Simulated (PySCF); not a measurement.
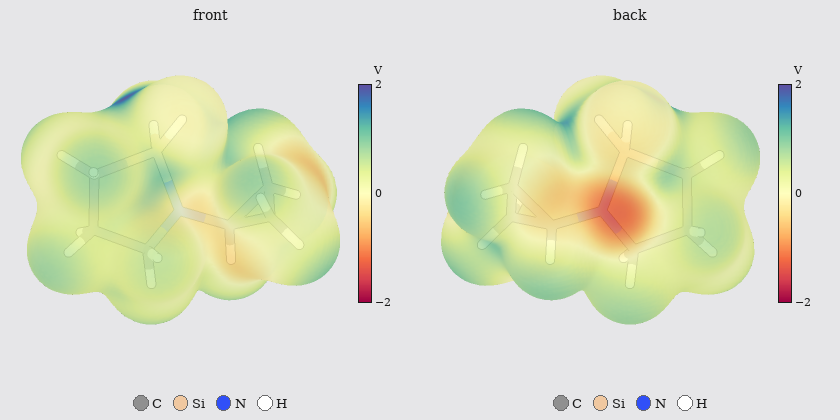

Figure 1: C6H13NSi (SMILES C1C[SiH2]N(C2CC2)C1). The electrostatic potential painted on the density surface at 0.004 e/bohr³, seen from the front and from behind; the colour scale runs from red (negative) to blue (positive).

Geometry: GFN2-xTB.

These are results of PBE0/pcSseg-1, SCF density, gas phase, non-relativistic (PySCF), not measurements.

Input file:

```
{"job": {"kind": "nmr", "xc": "PBE0", "basis": "pcSseg-1"}, "charge": 0, "multiplicity": 1}
C     -2.054075    -1.154795    -0.010567
C     -2.400869     0.313940     0.221023
Si    -0.837513     1.233581    -0.339890
N      0.119146    -0.191022    -0.286248
C      1.529644    -0.292735    -0.356715
C      2.369104     0.911129    -0.631134
C      2.405830     0.276422     0.728698
C     -0.570009    -1.331821     0.291487
H     -2.226018    -1.400823    -1.059822
H     -2.658671    -1.826538     0.601911
H     -2.592675     0.490918     1.279096
H     -3.303169     0.593530    -0.316553
H     -0.875378     1.766103    -1.705987
H     -0.491554     2.307588     0.606517
H      1.856369    -1.231905    -0.799672
H      3.227147     0.797410    -1.276207
H      1.870489     1.861695    -0.730379
H      3.291174    -0.265111     1.025699
H      1.915097     0.800869     1.533947
H     -0.182996    -2.256352    -0.152067
H     -0.399989    -1.385140     1.376392
```

Run with:

```sh
OMP_NUM_THREADS=1 python probes_run.py task.json out
```

Q: Where is the surface potential most negative and most positive?

A: The most negative region (about −1.2 V) lies over N4, the most positive (about +1.5 V) over Si3. N4 is a likely acceptor of a hydrogen bond.

Q: What dipole moment does the calculation give?

A: Its dipole moment is 0.73 D.

Time and hardware: the PBE0/pcSseg-1 NMR shielding run behind this (21 atoms in its input) took 44 s on one thread of Arm Neoverse V2, with a peak memory of 0.94 GiB. The host was shared with other jobs, which can slow a run.
